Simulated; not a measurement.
System: the Fm²⁺ ion, configuration [Rn] 5f12 (high spin). It is put inside a hard spherical wall of varying radius. Method: scalar-relativistic Kohn-Sham, r2SCAN, spin-polarised, spherical densities, finite nucleus; computed with the in-house radial solver. Wanted, and plotted below: the pressure on the wall (left axis) and the energy above the free species (right axis).

The pressure grows from 0.00049 GPa at 8 bohr through 0.068 GPa at 6 bohr to 18000 GPa at 2 bohr, and the energy above the free species from 0.000172 eV through 0.0128 eV to 288.9 eV. The pressure is −dE/dV with V = 4πR³/3.

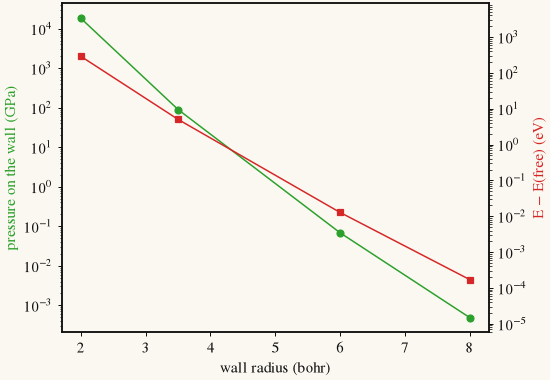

Timing: 7 timed runs behind this took 0.35 to 0.46 s of wall time each (median 0.44 s), on one thread (processor not recorded).
